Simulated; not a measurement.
Geometry relaxation of CH$_{2}$InNS

The run: geometry relaxation of CH$_{2}$InNS (InH2(NCS)). Method and program: RHF/def2-SVPD.

Figures and captions count atoms from 1; the log counts them from 0 in places.

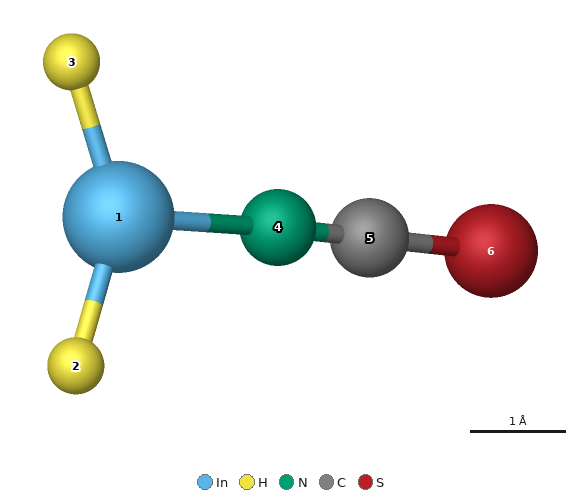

Figure 1. The starting structure (ball-and-stick view, seen at an oblique angle; atoms are numbered from 1 in the order of the input). Sticks mark near contacts. Bond lengths as drawn: C–N 1.21 Å, C–S 1.60 Å, H–In 1.71 Å and In–N 2.09 Å.

The input:
```yaml
crystal:
  periodic: [false, false, false]
  atoms:
    - { symbol: In, position_ang: [0.752162, 1.316574, 0.004293] }
    - { symbol: H, position_ang: [2.436725, 1.005068, 0.050112] }
    - { symbol: H, position_ang: [-0.336187, 2.639379, -0.035396] }
    - { symbol: "N", position_ang: [-0.310247, -0.479746, -0.008017] }
    - { symbol: C, position_ang: [-0.886364, -1.539069, -0.006348] }
    - { symbol: S, position_ang: [-1.65609, -2.942196, -0.004644] }
basis:
  gaussian: { orbitals: def2-SVPD }
hamiltonian:
  xc: hf
output:
  forces: true
relax:
  f_tol: 0.003
  max_steps: 120
```

Command:
```bash
dft run input.yaml --threads 1 --pin off --max-ram 2560MiB --backend cpu --events-out ev --progress --plain --runs-dir out
```

What the program printed:
```
The last accepted step is kept in [file] (removed where the run ends without a failure and the disk answers)
Engine: dft, aarch64-unknown-linux-gnu
Functional definition: HF
  exchange = exact_x
  correlation = 0
1329 factors; integrals over basis functions are off by at most 2.8e-4 eV
mean field evaluation 1: about -18502.1465 eV, gradient 2.8e1 eV
mean field evaluation 2: about -18502.2547 eV, gradient 2.8e1 eV
mean field evaluation 4: about -18504.3020 eV, gradient 3.9e0 eV
mean field evaluation 8: about -18504.3614 eV, gradient 4.7e-4 eV
mean field -18504.36135524 eV, -680.0227370986 hartree, gradient 5.1e-5 eV, S^2 0.000000; 0 other end points of the search recorded, 0 dependent functions left out
the calculation of the forces begins
reference -18504.36135524 eV, -680.0227370986 hartree; 26, 26 occupied and 89, 89 virtual orbitals, 1329 factors
relax step   1: F+E_penalty+E_count = -18504.36135524 eV  Δ(F+E_penalty+E_count) = +0.000e0 eV  max|allowed force component| = 3.940e0 eV/Å  Δτ_max = 0.0000 Å  (40 SCF iters, accepted)
these checks for a lower state are left out or cut short: starts, cluster_reference, orbital_swaps, neighbouring_geometries, increment
1329 factors; integrals over basis functions are off by at most 2.6e-4 eV
mean field evaluation 16: about -18504.4593 eV, gradient 6.5e-3 eV
mean field -18504.45931244 eV, -680.0263369593 hartree, gradient 8.1e-5 eV, S^2 0.000000; 0 other end points of the search recorded, 0 dependent functions left out
the calculation of the forces begins
reference -18504.45931244 eV, -680.0263369593 hartree; 26, 26 occupied and 89, 89 virtual orbitals, 1329 factors
relax step   2: F+E_penalty+E_count = -18504.45931244 eV  Δ(F+E_penalty+E_count) = -9.796e-2 eV  max|allowed force component| = 3.019e-1 eV/Å  Δτ_max = 0.0713 Å  (36 SCF iters, accepted)
these checks for a lower state are left out or cut short: starts, cluster_reference, orbital_swaps, neighbouring_geometries, increment
1329 factors; integrals over basis functions are off by at most 2.6e-4 eV
mean field -18504.46321472 eV, -680.0264803654 hartree, gradient 6.7e-5 eV, S^2 0.000000; 0 other end points of the search recorded, 0 dependent functions left out
the calculation of the forces begins
reference -18504.46321472 eV, -680.0264803654 hartree; 26, 26 occupied and 89, 89 virtual orbitals, 1329 factors
relax step   3: F+E_penalty+E_count = -18504.46321472 eV  Δ(F+E_penalty+E_count) = -3.902e-3 eV  max|allowed force component| = 1.562e-1 eV/Å  Δτ_max = 0.0356 Å  (39 SCF iters, accepted)
these checks for a lower state are left out or cut short: starts, cluster_reference, orbital_swaps, neighbouring_geometries, increment
1329 factors; integrals over basis functions are off by at most 2.6e-4 eV
mean field -18504.46374701 eV, -680.0264999267 hartree, gradient 3.0e-5 eV, S^2 0.000000; 0 other end points of the search recorded, 0 dependent functions left out
the calculation of the forces begins
reference -18504.46374701 eV, -680.0264999267 hartree; 26, 26 occupied and 89, 89 virtual orbitals, 1329 factors
relax step   4: F+E_penalty+E_count = -18504.46374701 eV  Δ(F+E_penalty+E_count) = -5.323e-4 eV  max|allowed force component| = 7.749e-2 eV/Å  Δτ_max = 0.0040 Å  (29 SCF iters, accepted)
these checks for a lower state are left out or cut short: starts, cluster_reference, orbital_swaps, neighbouring_geometries, increment
1329 factors; integrals over basis functions are off by at most 2.7e-4 eV
mean field evaluation 32: about -18504.3291 eV, gradient 1.7e0 eV
mean field -18504.46391083 eV, -680.0265059469 hartree, gradient 7.6e-5 eV, S^2 0.000000; 0 other end points of the search recorded, 0 dependent functions left out
the calculation of the forces begins
reference -18504.46391083 eV, -680.0265059469 hartree; 26, 26 occupied and 89, 89 virtual orbitals, 1329 factors
relax step   5: F+E_penalty+E_count = -18504.46391083 eV  Δ(F+E_penalty+E_count) = -1.638e-4 eV  max|allowed force component| = 5.307e-3 eV/Å  Δτ_max = 0.0138 Å  (36 SCF iters, accepted)
these checks for a lower state are left out or cut short: starts, cluster_reference, orbital_swaps, neighbouring_geometries, increment
1329 factors; integrals over basis functions are off by at most 2.7e-4 eV
mean field -18504.46393579 eV, -680.0265068642 hartree, gradient 2.5e-5 eV, S^2 0.000000; 0 other end points of the search recorded, 0 dependent functions left out
the calculation of the forces begins
reference -18504.46393579 eV, -680.0265068642 hartree; 26, 26 occupied and 89, 89 virtual orbitals, 1329 factors
relax step   6: F+E_penalty+E_count = -18504.46393579 eV  Δ(F+E_penalty+E_count) = -2.496e-5 eV  max|allowed force component| = 1.402e-3 eV/Å  Δτ_max = 0.0073 Å  (28 SCF iters, accepted)
these checks for a lower state are left out or cut short: starts, cluster_reference, orbital_swaps, neighbouring_geometries, increment
1329 factors; integrals over basis functions are off by at most 2.7e-4 eV
mean field -18504.46394327 eV, -680.0265071392 hartree, gradient 2.9e-5 eV, S^2 0.000000; 0 other end points of the search recorded, 0 dependent functions left out
the calculation of the forces begins
reference -18504.46394327 eV, -680.0265071392 hartree; 26, 26 occupied and 89, 89 virtual orbitals, 1329 factors
relax step   7: F+E_penalty+E_count = -18504.46394327 eV  Δ(F+E_penalty+E_count) = -7.483e-6 eV  max|allowed force component| = 3.167e-3 eV/Å  Δτ_max = 0.0078 Å  (28 SCF iters, accepted)
these checks for a lower state are left out or cut short: starts, cluster_reference, orbital_swaps, neighbouring_geometries, increment
1329 factors; integrals over basis functions are off by at most 2.7e-4 eV
mean field -18504.46394419 eV, -680.0265071728 hartree, gradient 1.2e-5 eV, S^2 0.000000; 0 other end points of the search recorded, 0 dependent functions left out
the calculation of the forces begins
reference -18504.46394419 eV, -680.0265071728 hartree; 26, 26 occupied and 89, 89 virtual orbitals, 1329 factors
relax step   8: F+E_penalty+E_count = -18504.46394419 eV  Δ(F+E_penalty+E_count) = -9.142e-7 eV  max|allowed force component| = 1.535e-3 eV/Å  Δτ_max = 0.0010 Å  (27 SCF iters, accepted)
1329 factors; integrals over basis functions are off by at most 2.7e-4 eV
mean field evaluation 64: about -18504.4580 eV, gradient 1.9e-1 eV
```

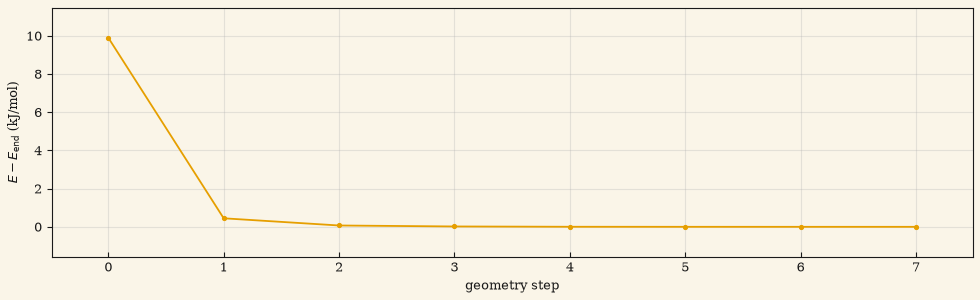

Figure 2. Progress of the relaxation, step by step (the first geometry is step 0 here and step 1 in the log).

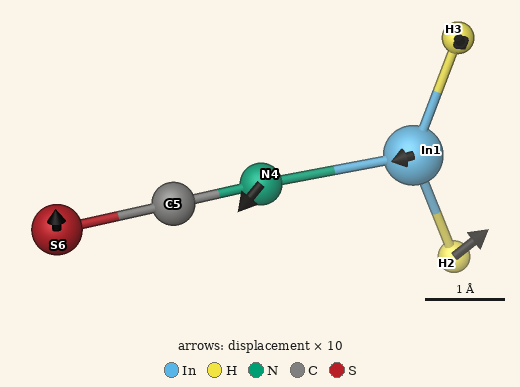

Figure 3. The starting structure with the displacements as black arrows, magnified 10 times (ball-and-stick view, seen at a tilt). The two geometries are laid on each other by the best rigid fit. H2 moves most after the best rigid fit: 0.056 Å. Largest moves by element: H 0.056 Å, N 0.047 Å, In 0.031 Å, S 0.029 Å, C 0.008 Å. Among the contacts that change: N4–C5 1.206 → 1.164 Å, C5–S6 1.600 → 1.607 Å. Among the angles that change: H2–In1–H3 139.9° → 135.6°, H2–In1–N4 110.1° → 112.2°, In1–N4–C5 177.9° → 180.0°. The energy falls by 9.90 kJ/mol in 7 geometry steps. Largest force component: 3.9 eV/Å at the start, 0.0015 eV/Å at the end. (Atoms are counted from 1 in the order of the input.)

```
mean field -18504.46394419 eV, -680.0265071728 hartree, gradient 1.2e-5 eV, S^2 0.000000; 1 other end points of the search recorded, 0 dependent functions left out
the calculation of the forces begins
reference -18504.46394419 eV, -680.0265071728 hartree; 26, 26 occupied and 89, 89 virtual orbitals, 1329 factors
Total energy: -18504.46394419 eV, -680.0265071728 hartree
Atom 0 at     0.739371     1.288421     0.004320 Å, force    -0.000105    -0.000737    -0.001371 eV/Å
Atom 1 at     2.435647     1.061316     0.047856 Å, force     0.000392     0.000215     0.000539 eV/Å
Atom 2 at    -0.312738     2.638346    -0.036464 Å, force    -0.000136    -0.000205     0.000530 eV/Å
Atom 3 at    -0.300479    -0.524965    -0.001549 Å, force    -0.000085     0.000326     0.000171 eV/Å
Atom 4 at    -0.880498    -1.534644    -0.004833 Å, force    -0.001291    -0.001134     0.000198 eV/Å
Atom 5 at    -1.681303    -2.928464    -0.009330 Å, force     0.001225     0.001535    -0.000066 eV/Å
Dipole moment:     0.650809     1.134233     0.003932 e Å
```

Trajectory as extended XYZ (Å, eV, eV/Å), 8 frames, from step=1 to step=8:
```
6
Properties=species:S:1:pos:R:3:forces:R:3 step=1 energy=-18504.36136
In    0.7522    1.3166    0.0043   -0.0517  -0.0878  -0.0012
H     2.4367    1.0051    0.0501   -0.0278   0.1123  -0.0016
H    -0.3362    2.6394   -0.0354    0.1113   0.0337   0.0027
N    -0.3102   -0.4797   -0.0080   -2.1361  -3.9396   0.0065
C    -0.8864   -1.5391   -0.0063    2.0693   3.8256  -0.0063
S    -1.6561   -2.9422   -0.0046    0.0350   0.0559  -0.0002
6
Properties=species:S:1:pos:R:3:forces:R:3 step=2 energy=-18504.45931
In    0.7281    1.2767    0.0039    0.0009   0.0149  -0.0007
H     2.4276    1.0746    0.0493    0.0170  -0.0700   0.0010
H    -0.2705    2.6671   -0.0340   -0.0674  -0.0220  -0.0016
N    -0.3353   -0.5239   -0.0081    0.1851   0.3019   0.0024
C    -0.8906   -1.5457   -0.0064    0.0067   0.0441  -0.0015
S    -1.6593   -2.9488   -0.0047   -0.1425  -0.2689   0.0004
6
Properties=species:S:1:pos:R:3:forces:R:3 step=3 energy=-18504.46321
In    0.7344    1.2874    0.0040    0.0324   0.0590  -0.0003
H     2.4304    1.0396    0.0496   -0.0321   0.0103  -0.0009
H    -0.3027    2.6521   -0.0347    0.0237  -0.0231   0.0008
N    -0.3256   -0.5094   -0.0077   -0.0056  -0.0350   0.0019
C    -0.8828   -1.5322   -0.0063    0.0631   0.1451  -0.0017
S    -1.6537   -2.9374   -0.0049   -0.0815  -0.1562   0.0002
6
Properties=species:S:1:pos:R:3:forces:R:3 step=4 energy=-18504.46375
In    0.7351    1.2886    0.0040    0.0128   0.0259  -0.0004
H     2.4291    1.0430    0.0495   -0.0016   0.0005  -0.0001
H    -0.2998    2.6521   -0.0347    0.0005  -0.0021   0.0000
N    -0.3251   -0.5104   -0.0074   -0.0166  -0.0535   0.0020
C    -0.8831   -1.5329   -0.0062    0.0280   0.0775  -0.0015
S    -1.6562   -2.9404   -0.0051   -0.0232  -0.0483   0.0001
6
Properties=species:S:1:pos:R:3:forces:R:3 step=5 energy=-18504.46391
In    0.7374    1.2892    0.0039    0.0018   0.0039   0.0003
H     2.4323    1.0514    0.0486   -0.0003   0.0004  -0.0002
H    -0.3057    2.6461   -0.0357   -0.0004  -0.0006  -0.0002
N    -0.3137   -0.5174   -0.0039   -0.0033  -0.0031   0.0003
C    -0.8828   -1.5332   -0.0054    0.0053  -0.0029   0.0000
S    -1.6676   -2.9360   -0.0076   -0.0031   0.0025  -0.0002
6
Properties=species:S:1:pos:R:3:forces:R:3 step=6 energy=-18504.46394
In    0.7383    1.2890    0.0043    0.0007  -0.0001  -0.0014
H     2.4338    1.0558    0.0482    0.0000   0.0006   0.0005
H    -0.3089    2.6426   -0.0361   -0.0005  -0.0003   0.0005
N    -0.3076   -0.5209   -0.0029    0.0007  -0.0005   0.0004
C    -0.8815   -1.5341   -0.0052   -0.0004   0.0001   0.0002
S    -1.6740   -2.9325   -0.0083   -0.0005   0.0002  -0.0002
6
Properties=species:S:1:pos:R:3:forces:R:3 step=7 energy=-18504.46394
In    0.7396    1.2884    0.0037   -0.0016  -0.0013   0.0022
H     2.4358    1.0612    0.0482   -0.0001  -0.0004  -0.0009
H    -0.3126    2.6382   -0.0361    0.0002   0.0006  -0.0009
N    -0.3013   -0.5245   -0.0017    0.0010  -0.0015  -0.0004
C    -0.8807   -1.5346   -0.0048   -0.0021  -0.0007  -0.0002
S    -1.6808   -2.9288   -0.0092    0.0025   0.0032   0.0001
6
Properties=species:S:1:pos:R:3:forces:R:3 step=8 energy=-18504.46394
In    0.7394    1.2884    0.0043   -0.0001  -0.0007  -0.0014
H     2.4356    1.0613    0.0479    0.0004   0.0002   0.0005
H    -0.3127    2.6383   -0.0365   -0.0001  -0.0002   0.0005
N    -0.3005   -0.5250   -0.0015   -0.0001   0.0003   0.0002
C    -0.8805   -1.5346   -0.0048   -0.0013  -0.0011   0.0002
S    -1.6813   -2.9285   -0.0093    0.0012   0.0015  -0.0001
```

Summary:

| quantity | value |
| --- | --- |
| outcome | converged |
| total energy | −18504.4639 eV |
| mean-field energy | −18504.4639 eV |
| largest force (length of the vector) at the end | 0.002 eV/Å |
| hardware | 1 thread of Arm Neoverse N1, 98 GiB of memory available, shared host |
| wall time | 62 s |
| peak memory | 0.26 GiB |
